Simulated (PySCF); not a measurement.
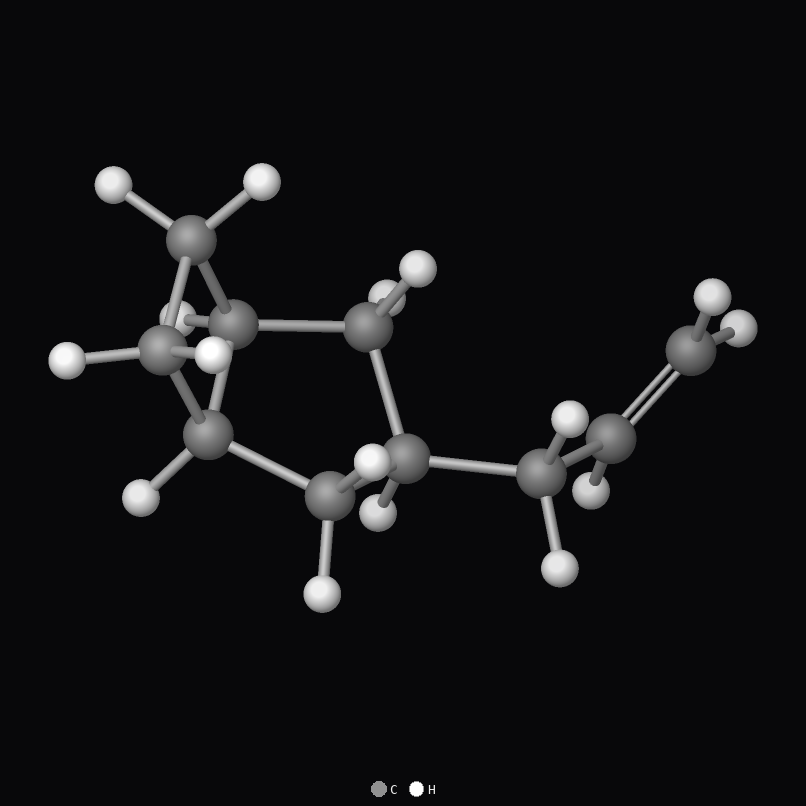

Computed geometry: GFN2-xTB optimisation. No frequency run is at hand to confirm it as a minimum. Properties computed with PBE0/pcSseg-1, gas phase (PySCF 2.14.0).

What does the calculation give?

The species is C10H16 (`C=CC[C@H]1C[C@H]2CC[C@H]2C1`).
- dipole moment: 0.46 D
- HOMO energy (Kohn–Sham orbital): −7.30 eV
- LUMO energy (Kohn–Sham orbital): 0.55 eV
- HOMO–LUMO gap: 7.86 eV

Cost: the PBE0/pcSseg-1 NMR shielding run behind this (26 atoms in its input) needed 52 s on one thread (processor not recorded).
